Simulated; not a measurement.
# How the smearing shapes the phonons of Pt-Ti stack of (100) layers

Wanted: frequencies of Pt-Ti stack of (100) layers solved wavevector by wavevector at several smearings. The first relaxation steps of the session are not shown, so no cell shown is the starting entry, unless a step says so.

Program: an electronic-structure code. Level of theory: DFT PBEsol, scalar-relativistic, plane waves, PAW; PAW set soft_1. Results are calculated unless marked as measured.

### 1. The cell after earlier relaxation steps

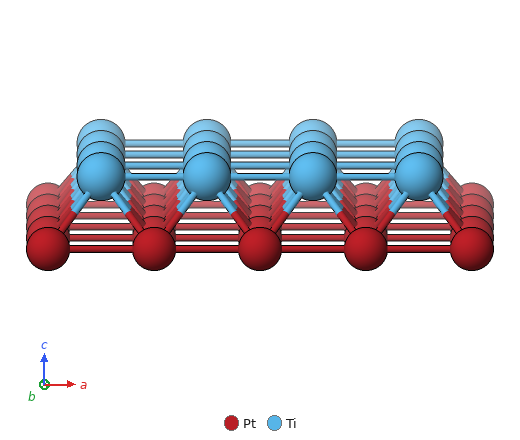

The cell as given, nearly edge on (platinum red, titanium blue). 4×4×1 cells are drawn. Some periodic images of atoms are drawn too.

The cell holds 2 atoms: 1 Pt and 1 Ti. Cell: a = 2.748 Å, b = 2.748 Å, c = 27.933 Å, α = 90.0°, β = 90.0°, γ = 90.0°. Vacuum lies along c.

### 2. Tight relaxation

Residual forces and stress shift phonon frequencies, so the cell is relaxed again, with tight thresholds and the mesh and smearing of this input. Earlier relaxation steps are not shown.

input.yaml

```yaml
crystal:
  lattice:
    - [2.7475162132, 0.0, 0.0]
    - [0.0, 2.7475162132, 0.0]
    - [0.0, 0.0, 27.9332573082]
  atoms:
    - { symbol: Pt, position: [0.0, 0.0, 0.2027285646] }
    - { symbol: Ti, position: [0.5, 0.5, 0.2650518255] }
  periodic: [true, true, false]
kpoints:
  mp_grid: { grid: [12, 12, 1] }
hamiltonian:
  xc: pbesol
  pseudopotentials: { kind: paw, paw: { folder: soft_1 }, xc_functional: pbe }
scf:
  occupations: { method: methfessel_paxton, width: 0.2 }
output:
  forces: true
  stress: true
  eigenvalues: true
  write_density: true
  write_potential: true
  elf: true
  volumetric_format: npy
relax:
  adjacent_minimum: "off"
  f_tol: 0.001
  max_steps: 60
  cell: { stress_2d_tol: 0.002 }
```

Launch:

```console
$ dft run input.yaml --threads 4 --pin off --max-ram 12288MiB --backend cpu --events-out ev --progress --plain --runs-dir out
```

Numbers of over 12 decimals in the logs are rounded to 6 here.

The log of the run:

```text
[the first part of the log is left out]
  E_xc         = -345.479867
  E_vxc        = -414.781702  (∫ρ·V_xc dr)
  E_paw        = -10364.397925  (= ΣΔE_a)
  E_vpaw       = -496.316440  (= ΣTr[D̂ρ^β])
  E_aug_tail   = 0.001059  (compensation charges beyond the density's cutoff)
  E_ewald      = 28291.576860
  E_core_change = 0.426416  (= ΣΔE_core)
  E_smearing   = -0.008004  (= −TS)
  E_closure    = -0.000000  (closes the sum)
  Σ components = -14858.453025   (vs F -14858.453025, Δ=0.00e0)
--- Forces (eV/Å), atoms counted from 1 ---
  atom   1  Pt    -0.00000000    -0.00000000     0.00000381
  atom   2  Ti     0.00000000     0.00000000    -0.00000376
  max |Σ_I F_I| component: 4.93e-8 eV/Å
--- 2D stress c σ (N/m, compression-positive) ---
       -0.000115       0.000000      -0.000000
        0.000000      -0.000115       0.000000
       -0.000000       0.000000      -0.000000
  P = ½ c Tr σ = -0.0001 N/m
--- Band table (eV; the first three rows and the last of 28) ---
  k-point 0: bands = ["-103.0976", "-61.4179", "-57.2432", "-57.0678", "-57.0678", "-37.8960", "-37.4162", "-37.4162", "-12.1073", "-10.2017", "-9.7091", "-6.6625", "-6.6625", "-6.1179", "-5.4897", "-5.3512", "-4.4808", "-2.3623", "-2.1399"]
  k-point 1: bands = ["-103.0967", "-61.4124", "-57.2420", "-57.0865", "-57.0662", "-37.8910", "-37.4583", "-37.4126", "-11.9251", "-10.0931", "-9.5902", "-7.0285", "-6.6539", "-5.8466", "-5.5110", "-5.3468", "-4.4442", "-2.8467", "-2.0951"]
  k-point 2: bands = ["-103.0944", "-61.3973", "-57.2387", "-57.1373", "-57.0620", "-37.8776", "-37.5722", "-37.4027", "-11.4540", "-9.7870", "-9.2175", "-7.5838", "-6.6358", "-5.9058", "-5.4637", "-5.0586", "-4.3295", "-3.2064", "-2.0241"]
  k-point 27: bands = ["-103.0723", "-61.2533", "-57.3182", "-57.3182", "-57.1980", "-37.9407", "-37.9407", "-37.7615", "-10.2397", "-9.0711", "-9.0711", "-8.6383", "-4.5185", "-3.9721", "-3.9721", "-3.8564", "-2.1771", "-0.5021", "0.1105"]
--- Relaxed structure (4 steps of the walk, 4 accepted, 1 SCFs on fresh bases) ---
  F+E_penalty+E_count = -14858.45302532 eV   max|allowed force component| = 3.788e-6 eV/Å   (the final SCF, on the basis selected at the relaxed cell)
  cell:  # Å, volume = 210.9523 Å³
    - [2.748092, 0, 0]
    - [0, 2.748092, 0.0]
    - [0, 0.0, 27.9332573082]
  atoms:
    - { symbol: Pt, position: [0, 0, 0.202754] }
    - { symbol: Ti, position: [0.5, 0.5, 0.265026] }
```

Run time: 20 s. Hardware: 4 threads of Arm Neoverse V1, shared host; peak memory 0.54 GiB; 76 s of CPU time.

Little changed from the start: no atom moved by 0.005 Å and no cell edge by 0.1 %.

This step gave:

```yaml
metallic_on_mesh: yes
gap_on_the_k_mesh: 0 eV
```

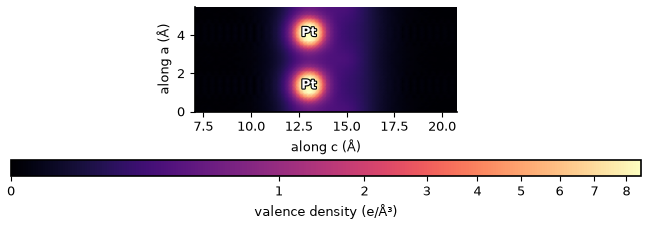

Valence density in the ca plane at fractional y = 0.000, with atoms of Pt within 0.2 Å of it. It is the smooth field of the valence electrons, not physical close to the nuclei. The map starts off the cell's origin, so that atoms lie inside it. The colour scale is stretched toward low values. The far vacuum is left out of the map.

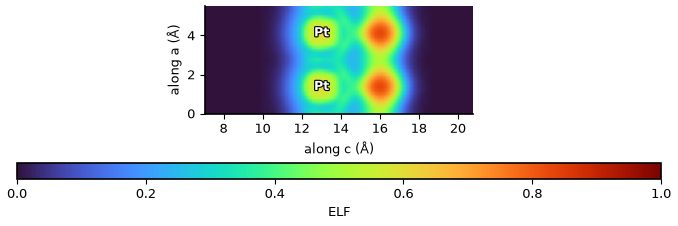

ELF in the ca plane at fractional y = 0.000, with atoms of Pt within 0.2 Å of it. It is the smooth field of the valence electrons, not physical close to the nuclei. The map starts off the cell's origin, so that atoms lie inside it. The far vacuum is left out of the map.

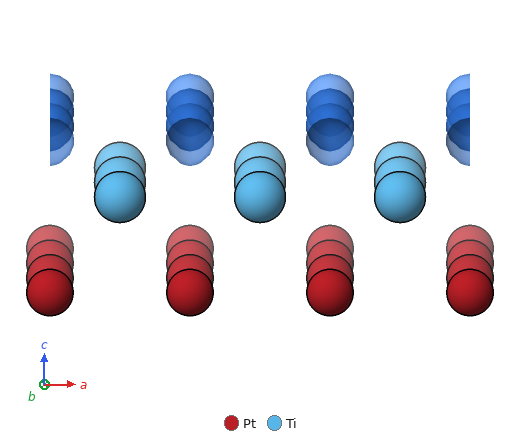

Surface of ELF = 0.75. 3×3×1 cells are drawn.

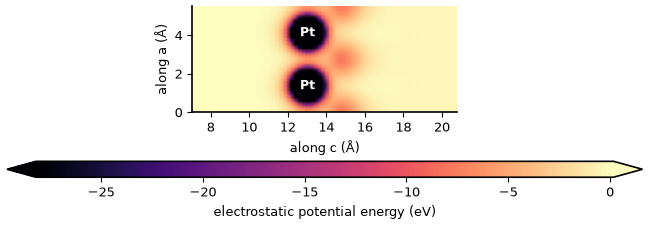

Electrostatic potential energy in the ca plane at fractional y = 0.000, with atoms of Pt within 0.2 Å of it. With pseudopotentials it is smooth inside the atoms' cores, unlike the true potential. The map starts off the cell's origin, so that atoms lie inside it. The far vacuum is left out of the map.

### 3. Wavevectors along a line: Fermi–Dirac smearing of 0.1 eV

Each wavevector is solved by itself, so no interpolation smooths a dip of the branch.

input.yaml

```yaml
crystal:
  lattice:
    - [2.748092233, 0.0, 0.0]
    - [0.0, 2.748092233, 0.0]
    - [0.0, 0.0, 27.9332573082]
  atoms:
    - { symbol: Pt, position: [0.0, 0.0, 0.2027543643] }
    - { symbol: Ti, position: [0.5, 0.5, 0.2650260258] }
  periodic: [true, true, false]
kpoints:
  mp_grid: { grid: [20, 20, 1] }
hamiltonian:
  xc: pbesol
  pseudopotentials: { kind: paw, paw: { folder: soft_1 }, xc_functional: pbe }
scf:
  occupations: { method: fermi_dirac, width: 0.1 }
output:
  eigenvalues: true
phonons:
  method: dfpt
  qpoints: [[0, 0, 0], [0.0, 0.25, 0.0], [0.0, 0.5, 0.0]]
```

The log of the run:

```text
[...]
Crystal: 2 atoms, lattice volume = 210.952 Å³
Basis set: ecut = 420 eV, 4185 PW (Γ), exchange–correlation on 40×40×384 points (8 copies of the dense FFT grid, shifted against one another)
Bands: 19, of which v1, the nominal top of the filled ones, is band 15 counted from 1 (14 counted from 0)
Symmetry: 8 space group operations
k-points: 66 of 400
[...]
SCF iter   1: F=—  HF=-14861.056629 eV  |F-HF|=—  |Δ(HF+E_count)|=         —  Δρ=6.28e-2  dr2=3.48e1  ethr=3.10e-3  ⟨swp⟩=12.9  Hψ=10670  notcnv=0
[...]
SCF iter  15: F=-14858.518750 eV  HF=-14858.518750 eV  |F-HF|=8.91e-11  |Δ(HF+E_count)|=  3.77e-10  Δρ=3.18e-8  dr2=2.01e-12  ethr=1.00e-12  ⟨swp⟩=13.3  Hψ=9633  notcnv=0
SCF 1 converged in 15 iterations: F = -14858.518750 eV  dr2 = 2.01e-12
[...]
NSCF: frozen V_eff on 66 k-points
[...]
DFPT response loops at q = (0, 0, 0) (fractional): preconditioner auto → none (partly filled bands, converged f_vac=0.776); β = 0.50; Broyden in place of MSR1
[...]
SCF converged after 15 iterations
Free energy (F): -14858.518750 eV
[...]
Internal energy: -14858.396144 eV  (E = F + TS)
E sigma→0 (E₀):  -14858.457447 eV
Entropy (-TS):   -0.122606 eV (-61.303 meV/atom)
Fermi energy:    -4.639607 eV
[...]
--- Band table (eV; the first three rows and the last of 66) ---
  k-point 0: bands = [... 11 lower, -6.7635, -6.7635, -6.1740, -5.5465, -5.4786, -4.5239, -2.4260, -2.1976]
  k-point 1: bands = [... 11 lower, -6.9226, -6.7603, -6.0512, -5.5379, -5.4922, -4.5111, -2.6955, -2.1803]
  k-point 2: bands = [... 11 lower, -7.2333, -6.7515, -5.8303, -5.7028, -5.3504, -4.4733, -3.0043, -2.1372]
  k-point 65: bands = [... 11 lower, -8.7055, -4.5917, -4.0378, -4.0378, -3.9939, -2.2344, -0.5497, 0.0322]
--- Phonons (Γ-DFPT): 4 representative perturbations + reference (Σ response iterations 25) ---
  ASR residual: 1.511e-3 → 0.000e0 eV/Å²; symmetrization residual: 1.857e-6 eV/Å²
  ASR residual per site (eV/Å²): 6.59e-4 1.51e-3
  Γ frequencies (cm⁻¹): 0.00 0.00 0.00 157.18 157.18 244.20
  non-analytic LO–TO correction: not included (Born effective charges unavailable; polar crystals: no LO–TO splitting at Γ)
--- Phonons (arbitrary-q DFPT): 3 explicit q-points ---
  q = [0, 0, 0] (of the zone-centre solve; hermiticity 4.41e-7, symmetrization 3.02e-12): -0.00 -0.00 0.00 157.18 157.18 244.20
  q = [0, 0.25, 0] (6 solved perturbations on 220 of 400 k-point pairs; hermiticity 1.21e-6, symmetrization 1.92e-9): 28.24 47.50 61.00 130.62 146.97 253.84
[...]
sum rule: each row above includes the acoustic sum rule's correction from the zone centre's row sums; it moved no ω² by more than (2.93 cm⁻¹)²
```

It took 5.6 min on 4 threads; peak memory 2.1 GiB.

Each wavevector solved by linear response. The frequency by |q| along the line:

```csv
|q| along the line (Å⁻¹),mode 1 (cm⁻¹),mode 2 (cm⁻¹),mode 3 (cm⁻¹),mode 4 (cm⁻¹),mode 5 (cm⁻¹),mode 6 (cm⁻¹)
0.000,0,0,0,157,157,244
0.572,28.2,47.5,61,131,147,254
1.143,67.8,101,103,103,203,269
```

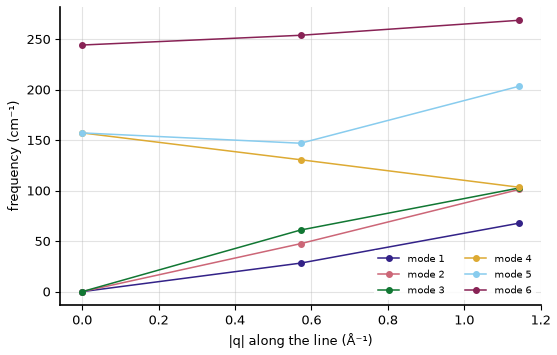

Frequency, plotted against |q| along the line.

### 4. Phonons along a line: Fermi–Dirac smearing of 0.25 eV

The smearing blurs the Fermi surface that screens the phonons; a Fermi–Dirac width is an electronic temperature.

input.yaml, as its differences from that of step 3:

```diff
@@ -15,3 +15,3 @@
 scf:
-  occupations: { method: fermi_dirac, width: 0.1 }
+  occupations: { method: fermi_dirac, width: 0.25 }
 output:
```

Wider smearing eases the sum over k-points of a metal but moves the result away from its zero-temperature value.

The log of the run:

```text
band count auto-derived: 21 (N_el = 30.0; filled up to band 15; 19 by the electrons, moments and atoms)
[...]
Crystal: 2 atoms, lattice volume = 210.952 Å³
Basis set: ecut = 420 eV, 4185 PW (Γ), exchange–correlation on 40×40×384 points (8 copies of the dense FFT grid, shifted against one another)
Bands: 21, of which v1, the nominal top of the filled ones, is band 15 counted from 1 (14 counted from 0)
Symmetry: 8 space group operations
k-points: 66 of 400
[...]
SCF iter   1: F=—  HF=-14861.321422 eV  |F-HF|=—  |Δ(HF+E_count)|=         —  Δρ=6.29e-2  dr2=3.47e1  ethr=3.10e-3  ⟨swp⟩=12.2  Hψ=11576  notcnv=0
[...]
SCF iter  14: F=-14858.795485 eV  HF=-14858.795485 eV  |F-HF|=3.98e-10  |Δ(HF+E_count)|=   4.27e-9  Δρ=4.70e-8  dr2=5.19e-12  ethr=1.00e-12  ⟨swp⟩=13.1  Hψ=12236  notcnv=0
SCF 1 converged in 14 iterations: F = -14858.795485 eV  dr2 = 5.19e-12
[...]
WARN: eigensolver did not converge (k=27): 1 band(s) unlocked after 2 eigensolves, warm-restarted (20 sweeps on the last) at ethr=1.49e-12 eV (storage-precision floor; scheduled 1.00e-12 eV) (lowest unlocked band 20, counted from 0; max residual 5.26e-6 eV among the unlocked bands, 5.26e-6 eV over every band; other slots of this pass that fall short are told together in one closing line; warning suppressed until the next SCF loop or pass starts)
WARN: eigensolver did not converge in 10 slots of this pass, the one above among them; of largest residual over every band (k=52): 1 band(s) unlocked (lowest unlocked band 20, counted from 0; max residual 4.81e-4 eV among the unlocked bands, 4.81e-4 eV over every band); of lowest unlocked band (k=27): band 20
[...]
SCF converged after 14 iterations
Free energy (F): -14858.795485 eV
[...]
Internal energy: -14858.192350 eV  (E = F + TS)
E sigma→0 (E₀):  -14858.493918 eV
Entropy (-TS):   -0.603134 eV (-301.567 meV/atom)
Fermi energy:    -4.694468 eV
[...]
--- Band table (eV; the first three rows and the last of 66) ---
  k-point 0: bands = [... 11 lower, -6.8350, -6.8350, -6.2494, -5.6214, -5.5539, -4.5996, -2.4795, -2.2459, ... 2 higher]
  k-point 1: bands = [... 11 lower, -6.9936, -6.8318, -6.1279, -5.6129, -5.5669, -4.5863, -2.7466, -2.2286, ... 2 higher]
  k-point 2: bands = [... 11 lower, -7.3036, -6.8232, -5.9100, -5.7775, -5.4248, -4.5469, -3.0548, -2.1857, ... 2 higher]
  k-point 65: bands = [... 11 lower, -8.7897, -4.6667, -4.0977, -4.0977, -4.0703, -2.2836, -0.6053, -0.0465, ... 2 higher]
[...]
ASR residual: 4.615e-3 → 0.000e0 eV/Å²; symmetrization residual: 1.514e-5 eV/Å²
  ASR residual per site (eV/Å²): 1.12e-3 4.61e-3
  Γ frequencies (cm⁻¹): 0.00 0.00 0.00 155.24 155.24 240.08
[...]
--- Phonons (arbitrary-q DFPT): 3 explicit q-points ---
[...]
```

It took 6 min on 4 threads; peak memory 2.2 GiB; 24 min of CPU time.

Each wavevector solved by linear response. The frequency by |q| along the line:

| \|q\| along the line (Å⁻¹) | mode 1 (cm⁻¹) | mode 2 (cm⁻¹) | mode 3 (cm⁻¹) | mode 4 (cm⁻¹) | mode 5 (cm⁻¹) | mode 6 (cm⁻¹) |
| --- | --- | --- | --- | --- | --- | --- |
| 0.000 | 0 | 0 | 0 | 155 | 155 | 240 |
| 0.572 | 26.1 | 46.5 | 81.0 | 130 | 162 | 253 |
| 1.143 | 73.2 | 92.2 | 102 | 106 | 205 | 277 |

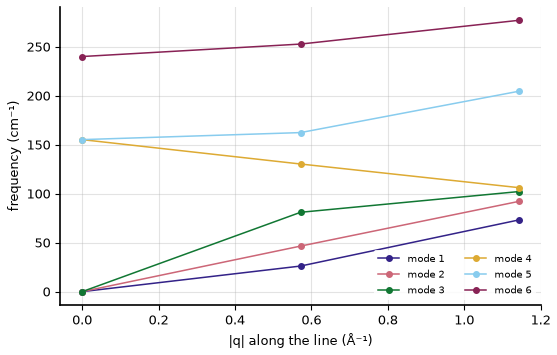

Frequency, plotted against |q| along the line.

Against step 3 (now smearing width 0.25 eV), the free energy moves by -138.4 meV an atom.

### 5. Phonons along a line: Fermi–Dirac smearing of 0.04 eV

The smearing blurs the Fermi surface that screens the phonons; a Fermi–Dirac width is an electronic temperature.

input.yaml, as its differences from that of step 4:

```diff
@@ -15,3 +15,3 @@
 scf:
-  occupations: { method: fermi_dirac, width: 0.25 }
+  occupations: { method: fermi_dirac, width: 0.04 }
 output:
```

Narrower smearing comes nearer the zero-temperature value but asks more of the mesh.

The log of the run:

```text
[...]
Crystal: 2 atoms, lattice volume = 210.952 Å³
Basis set: ecut = 420 eV, 4185 PW (Γ), exchange–correlation on 40×40×384 points (8 copies of the dense FFT grid, shifted against one another)
Bands: 19, of which v1, the nominal top of the filled ones, is band 15 counted from 1 (14 counted from 0)
Symmetry: 8 space group operations
k-points: 66 of 400
[...]
SCF iter   1: F=—  HF=-14861.013307 eV  |F-HF|=—  |Δ(HF+E_count)|=         —  Δρ=6.28e-2  dr2=3.50e1  ethr=3.10e-3  ⟨swp⟩=14.2  Hψ=11111  notcnv=0
[...]
SCF iter  16: F=-14858.462980 eV  HF=-14858.462980 eV  |F-HF|=8.33e-10  |Δ(HF+E_count)|=  6.48e-10  Δρ=6.69e-8  dr2=5.91e-12  ethr=1.00e-12  ⟨swp⟩=11.6  Hψ=10178  notcnv=0
SCF 1 converged in 16 iterations: F = -14858.462980 eV  dr2 = 5.91e-12
[...]
SCF converged after 16 iterations
Free energy (F): -14858.462980 eV
[...]
Internal energy: -14858.438614 eV  (E = F + TS)
E sigma→0 (E₀):  -14858.450797 eV
Entropy (-TS):   -0.024366 eV (-12.183 meV/atom)
Fermi energy:    -4.597851 eV
[...]
--- Band table (eV; the first three rows and the last of 66) ---
  k-point 0: bands = [... 11 lower, -6.7302, -6.7302, -6.1400, -5.4967, -5.4432, -4.4842, -2.3916, -2.1546]
  k-point 1: bands = [... 11 lower, -6.8893, -6.7269, -6.0168, -5.5024, -5.4426, -4.4714, -2.6567, -2.1372]
  k-point 2: bands = [... 11 lower, -7.2002, -6.7182, -5.7947, -5.6673, -5.3016, -4.4335, -2.9639, -2.0940]
  k-point 65: bands = [... 11 lower, -8.6639, -4.5542, -3.9968, -3.9968, -3.9591, -2.1908, -0.5009, 0.0733]
[...]
ASR residual: 1.717e-4 → 0.000e0 eV/Å²; symmetrization residual: 5.187e-6 eV/Å²
  ASR residual per site (eV/Å²): 4.78e-5 1.72e-4
  Γ frequencies (cm⁻¹): 0.00 0.00 0.00 158.37 158.37 242.18
[...]
--- Phonons (arbitrary-q DFPT): 3 explicit q-points ---
[...]
```

Wall time 5.5 min (4 threads); peak memory 2.1 GiB; 22 min of CPU time.

(Continued in part 2 of 2.)

[Logs are printed without paths, hosts, clocks, repeated set-up lines and the standing remarks that a program may print on its own settings, such as how far it seeks lower states.]

[Hosts, paths, dates, database ids (printed as entryN), source tags and the programs' standing remarks are cut or masked in the printed files.]
